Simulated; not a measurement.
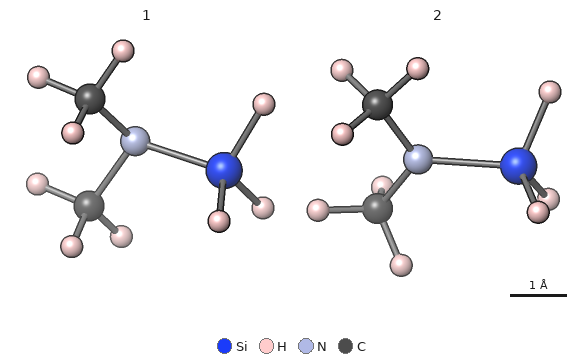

Two geometries of C2H9NSi, drawn at one scale. One is the start of a relaxation, the other its converged end. The picture is a ball-and-stick view, seen from a free direction.

All numbers below come from RKS BLYP-D4/STO-3G. Settings: no spin polarisation; force threshold 0.02 eV/Å; at most 40 steps.

> Which geometry has the lower energy?

Structure 1 is the relaxed one. The run prepares the start of a later molecular dynamics calculation, from a guessed geometry. An H atom moves most after the best rigid fit: 1.15 Å. Largest moves by element: H 1.15 Å, N 0.54 Å, C 0.22 Å, Si 0.14 Å. Near-neighbour distances that change, for instance: C–N 1.470 → 1.522 Å, N–Si 1.819 → 1.803 Å, C–H 1.110 → 1.122 Å, H–Si 1.460 → 1.454 Å. Bond angles that change, for instance: C–N–C 120.0° → 108.7°, Si–N–C 120.0° → 112.3°, N–C–H 109.5° → 114.4°. Over 14 accepted moves (15 points after the start) the energy falls by 0.370 eV. Largest force component: 2.5 eV/Å at the start, 0.00075 eV/Å at the end. The line search rejected the trial step at point 3 of the run, counted from 0. The run took 40 s on 1 thread of Arm Neoverse V1 (shared host), peak memory 0.12 GiB.

Limits of the set-up: STO-3G is a minimal basis, so the numbers are rough.
